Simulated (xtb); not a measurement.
## Frequency calculation, with input and output: TaN3H6O (part 2 of 2)

The same run, continued: TaN3H6O, SMILES [NH2][Ta]([NH2])([NH2])=[O]; GFN1-xTB (xtb 6.7.1). The geometry was optimised with GFN1-xTB.

Geometry of the input (Å):
```
N  -0.9929  1.4511  0.2791
Ta 0.5085  0.2388  0.2006
N  -0.0147  -1.3219  1.2107
N  0.6331  -0.3351  -1.6392
O  1.9666  0.9470  0.7772
H  -1.0125  2.4061  0.6053
H  -1.9270  1.2066  -0.0177
H  -0.8430  -1.8653  1.0139
H  0.4518  -1.7447  1.9997
H  -0.1257  -0.7717  -2.1429
H  1.4214  -0.2678  -2.2659
```

## Log, continued
```
 ---------------------------------------------------------------------------
     #   Z sym  total        # sym  WBO       # sym  WBO       # sym  WBO
 ---------------------------------------------------------------------------
     1   7 N    3.059 --     2 Ta   1.078     7 H    0.915     6 H    0.913
     2  73 Ta   5.468 --     5 O    2.028     1 N    1.078     4 N    1.078
                             3 N    1.078
     3   7 N    3.059 --     2 Ta   1.078     8 H    0.915     9 H    0.913
     4   7 N    3.059 --     2 Ta   1.078    10 H    0.915    11 H    0.913
     5   8 O    2.189 --     2 Ta   2.028
     6   1 H    0.960 --     1 N    0.913
     7   1 H    0.966 --     1 N    0.915
     8   1 H    0.966 --     3 N    0.915
     9   1 H    0.960 --     3 N    0.913
    10   1 H    0.966 --     4 N    0.915
    11   1 H    0.960 --     4 N    0.913
 ---------------------------------------------------------------------------

Topologies differ in total number of bonds
Writing topology from bond orders to xtbtopo.mol

 dipole moment from electron density (au)
     X       Y       Z
  -2.4775  -1.2037  -0.9798  total (Debye):    7.431

           -------------------------------------------------
          |               Frequency Printout                |
           -------------------------------------------------
 projected vibrational frequencies (cm⁻¹)
eigval :       -0.00    -0.00    -0.00    -0.00     0.00     0.00
eigval :       84.76   132.60   132.62   144.33   149.93   149.98
Molecule has the following symmetry elements: (C3) 3*(sigma)
It seems to be the C3v point group
eigval :      314.66   315.54   394.10   394.58   416.18   508.57
eigval :      525.59   525.86   570.71   580.78   580.84   923.16
eigval :     1495.97  1496.58  1496.68  3445.68  3446.12  3446.78
eigval :     3508.58  3508.87  3509.59
 reduced masses (amu)
   1: 73.62   2: 40.22   3: 17.49   4:109.26   5:133.15   6: 74.76   7:  1.07   8: 29.12
   9: 29.07  10: 30.12  11: 17.91  12: 17.92  13:  2.56  14:  2.54  15:  4.06  16:  4.05
  17:  7.84  18:  3.54  19:  7.43  20:  7.49  21: 16.84  22: 27.86  23: 27.92  24: 30.97
  25:  2.45  26:  2.40  27:  2.40  28:  1.58  29:  1.58  30:  1.58  31:  2.09  32:  2.09
  33:  2.09
 IR intensities (km·mol⁻¹)
   1:  1.09   2: 11.54   3: 12.06   4:  2.54   5:  0.27   6:  1.00   7:  0.00   8: 17.33
   9: 17.09  10: 12.20  11:  0.12  12:  0.12  13:  5.71  14:  5.53  15: 35.92  16: 36.03
  17:303.96  18:  0.15  19:726.11  20:730.69  21: 11.06  22: 33.66  23: 34.62  24: 74.45
  25: 25.15  26: 50.20  27: 51.44  28:  1.36  29:  1.36  30:  0.99  31:  0.50  32:  3.81
  33:  5.29
 Raman intensities (Ä⁴*amu⁻¹)
   1:  0.00   2:  0.00   3:  0.00   4:  0.00   5:  0.00   6:  0.00   7:  0.00   8:  0.00
   9:  0.00  10:  0.00  11:  0.00  12:  0.00  13:  0.00  14:  0.00  15:  0.00  16:  0.00
  17:  0.00  18:  0.00  19:  0.00  20:  0.00  21:  0.00  22:  0.00  23:  0.00  24:  0.00
  25:  0.00  26:  0.00  27:  0.00  28:  0.00  29:  0.00  30:  0.00  31:  0.00  32:  0.00
  33:  0.00
 output can be read by thermo (or use thermo option).
 writing <g98.out> molden fake output.
 recommended (thermochemical) frequency scaling factor: 1.0
           -------------------------------------------------
          |             Thermodynamic Functions             |
           -------------------------------------------------

c3v symmetry found (for desy threshold:  0.10E+00) used in thermo

          ...................................................
          :                      SETUP                      :
          :.................................................:
          :  # frequencies                          27      :
          :  # imaginary freq.                       0      :
          :  linear?                             false      :
          :  only rotor calc.                    false      :
          :  symmetry                              c3v      :
          :  rotational number                       3      :
          :  scaling factor                  1.0000000      :
          :  rotor cutoff                   50.0000000 cm⁻¹ :
          :  imag. cutoff                  -20.0000000 cm⁻¹ :
          :.................................................:

    mode    ω/cm⁻¹     T·S(HO)/kcal·mol⁻¹    T·S(FR)/kcal·mol⁻¹   T·S(vib)
   ------------------------------------------------------------------------
       1     84.76    -1.12627 ( 89.20%)    -0.89984 ( 10.80%)    -1.10181
       2    132.60    -0.86702 ( 98.02%)    -0.76740 (  1.98%)    -0.86505
       3    132.62    -0.86691 ( 98.02%)    -0.76734 (  1.98%)    -0.86494
       4    144.33    -0.81863 ( 98.58%)    -0.74230 (  1.42%)    -0.81754
       5    149.93    -0.79698 ( 98.78%)    -0.73103 (  1.22%)    -0.79617
       6    149.98    -0.79681 ( 98.78%)    -0.73094 (  1.22%)    -0.79601
   ------------------------------------------------------------------------

   temp. (K)  partition function   enthalpy   heat capacity  entropy
                                   cal/mol     cal/K/mol   cal/K/mol   J/K/mol
 298.15  VIB   414.                 4387.468     26.582     26.590
         ROT  0.536E+05              888.752      2.981     24.620
         INT  0.222E+08             5276.220     29.563     51.209
         TR   0.371E+28             1481.254      4.968     42.370
         TOT                        6757.4741    34.5312    93.5795   391.5365

       T/K    H(0)-H(T)+PV         H(T)/Eh          T*S/Eh         G(T)/Eh
   ------------------------------------------------------------------------
    298.15    0.107687E-01    0.841249E-01    0.444626E-01    0.396623E-01
   ------------------------------------------------------------------------

         :::::::::::::::::::::::::::::::::::::::::::::::::::::
         ::                  THERMODYNAMIC                  ::
         :::::::::::::::::::::::::::::::::::::::::::::::::::::
         :: total free energy         -19.531557312792 Eh   ::
         ::.................................................::
         :: total energy              -19.571219585357 Eh   ::
         :: zero point energy           0.073356172984 Eh   ::
         :: G(RRHO) w/o ZPVE           -0.033693900419 Eh   ::
         :: G(RRHO) contrib.            0.039662272565 Eh   ::
         :::::::::::::::::::::::::::::::::::::::::::::::::::::

           -------------------------------------------------
          | TOTAL ENERGY              -19.571219585357 Eh   |
          | TOTAL ENTHALPY            -19.487094691930 Eh   |
          | TOTAL FREE ENERGY         -19.531557312792 Eh   |
          | GRADIENT NORM               0.000094870668 Eh/α |
          | HOMO-LUMO GAP               3.662013027900 eV   |
           -------------------------------------------------

------------------------------------------------------------------------
------------------------------------------------------------------------
 total:
 *  cpu-time:     0 d,  0 h,  0 min,  1.360 sec
 * ratio c/w:     0.997 speedup
 SCF:
 *  cpu-time:     0 d,  0 h,  0 min,  0.024 sec
 * ratio c/w:     0.978 speedup
 analytical hessian:
 *  cpu-time:     0 d,  0 h,  0 min,  1.319 sec
 * ratio c/w:     0.997 speedup
```

## File vibspectrum
```
$vibrational spectrum
#  mode     symmetry     wave number   IR intensity    selection rules
#                         cm**(-1)      (km*mol⁻¹)        IR
     1                      -0.00         0.00000          -
     2                      -0.00         0.00000          -
     3                      -0.00         0.00000          -
     4                      -0.00         0.00000          -
     5                       0.00         0.00000          -
     6                       0.00         0.00000          -
     7        a             84.76         0.00238         NO
     8        a            132.60        17.32619         YES
     9        a            132.62        17.09233         YES
    10        a            144.33        12.19890         YES
    11        a            149.93         0.12052         YES
    12        a            149.98         0.12014         YES
    13        a            314.66         5.70644         YES
    14        a            315.54         5.53344         YES
    15        a            394.10        35.91787         YES
    16        a            394.58        36.02859         YES
    17        a            416.18       303.96095         YES
    18        a            508.57         0.14545         YES
    19        a            525.59       726.11129         YES
    20        a            525.86       730.68723         YES
    21        a            570.71        11.06465         YES
    22        a            580.78        33.65816         YES
    23        a            580.84        34.62496         YES
    24        a            923.16        74.44522         YES
    25        a           1495.97        25.15178         YES
    26        a           1496.58        50.20126         YES
    27        a           1496.68        51.44340         YES
    28        a           3445.68         1.35910         YES
    29        a           3446.12         1.36403         YES
    30        a           3446.78         0.99218         YES
    31        a           3508.58         0.49635         YES
    32        a           3508.87         3.81041         YES
    33        a           3509.59         5.29313         YES
$end
```

## Standard error
```
normal termination of xtb
```

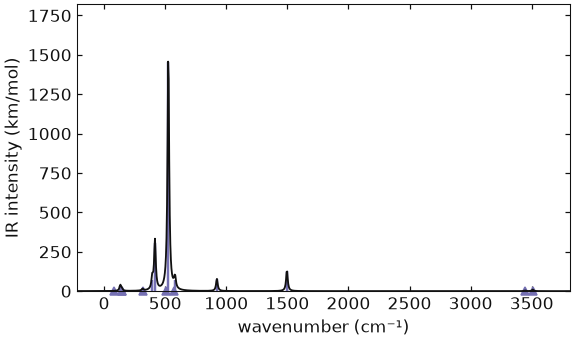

*Harmonic infrared spectrum, unscaled: sticks (degenerate modes added up, dark ones marked on the axis) with a Lorentzian envelope of 16 cm⁻¹ full width, scaled to the tallest stick.*

27 modes from 85 to 3510 cm⁻¹, none imaginary. The strongest line is at 526 cm⁻¹ (1457 km/mol).

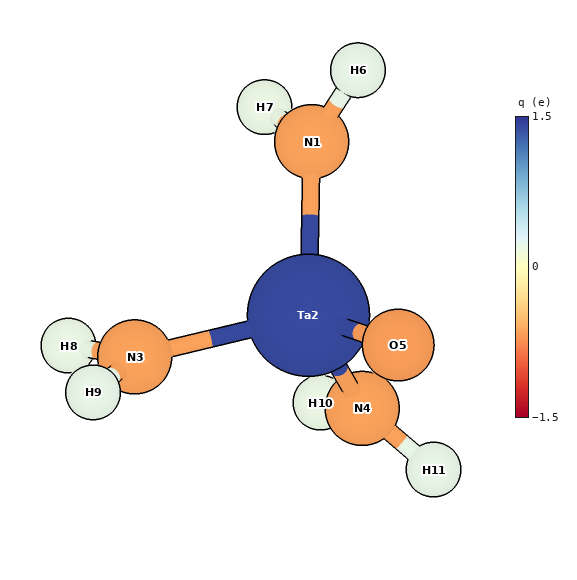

*Mulliken charges, as the colour of each atom (ball-and-stick view, seen at a tilt; atoms are numbered from 1 in the order of the input).*

By element: N −0.65, Ta +1.40, O −0.68 and H +0.20 to +0.21 e.

## Key numbers

- outcome: converged
- electrons treated: 32
- total energy: −19.571220 hartree
- dispersion energy: −0.003501 hartree
- basis functions: 38
- HOMO: −10.13 eV
- LUMO: −6.47 eV
- zero-point energy: 0.073356 hartree
- dipole moment: 7.43 D
- wavenumbers, lowest and highest: 85 and 3510 cm⁻¹
- wall time: 1.4 s
- peak memory: 0.072 GiB

Settings noted for this run: method = gfn1-xtb; task = frequencies; x = {"hess_scc_accuracy": 1}; geo = {"prev": "A"}.

Hardware: one thread of Intel Xeon at 2.5 GHz (Skylake/Cascade Lake). The host was shared with other jobs.
